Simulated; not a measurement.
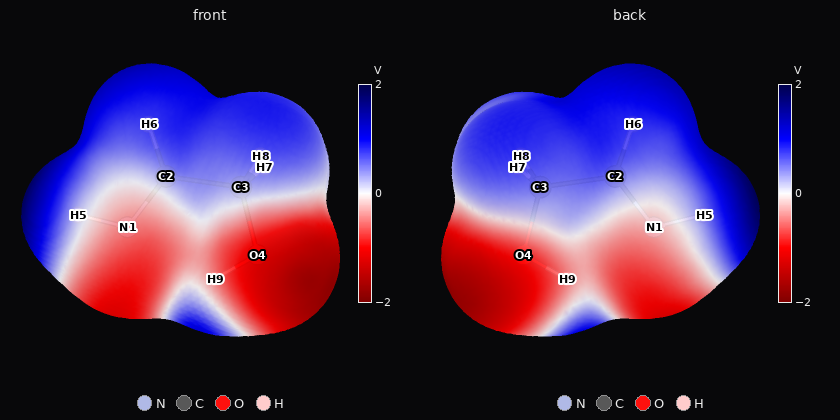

Figure 1: C2H5NO. The electrostatic potential painted on the density surface at 0.002 e/bohr³, seen from the front and from behind; the colour scale runs from red (negative) to blue (positive).

Geometry: PBE0-D4/def2-TZVP.

These are results of an electronic-structure code, RKS PBE0-D4/def2-TZVPP, not measurements.

The calculation's input:

```
crystal:
  periodic: [false, false, false]
  atoms:
    - {symbol: N, position_ang: [-0.887561, 0.489140, -1.032377]}
    - {symbol: C, position_ang: [-0.477128, 0.507918, 0.161303]}
    - {symbol: C, position_ang: [0.636762, -0.407064, 0.551089]}
    - {symbol: O, position_ang: [1.077355, -1.182458, -0.514638]}
    - {symbol: H, position_ang: [-1.645684, 1.144684, -1.200435]}
    - {symbol: H, position_ang: [-0.883030, 1.155746, 0.946656]}
    - {symbol: H, position_ang: [1.456627, 0.204879, 0.959134]}
    - {symbol: H, position_ang: [0.286154, -1.040409, 1.381210]}
    - {symbol: H, position_ang: [0.525105, -0.918936, -1.269142]}
basis:
  gaussian: {orbitals: def2-TZVPP}
hamiltonian: {xc: pbe0, dispersion: d4}
output: {orbitals: {seedname: orbitals}}
```

Run with:

```sh
dft run in.yaml --threads 2 --pin off --events-out ev --progress --plain --max-ram 4352MiB
```

Which sites attract a positive test charge, and which a negative one?

Answer. A positive charge is drawn to the negative regions and a negative charge to the positive ones. The most negative region (about −1.7 V, or −39 kcal/mol for a unit charge) lies over O4, the most positive (about +1.8 V, or +42 kcal/mol for a unit charge) over H5. O4 is a likely acceptor of a hydrogen bond.

The PBE0-D4/def2-TZVPP single point behind this (9 atoms in its input) took 2.5 s on 2 threads of Arm Neoverse V1. The host was shared with other jobs. The program was a development build.
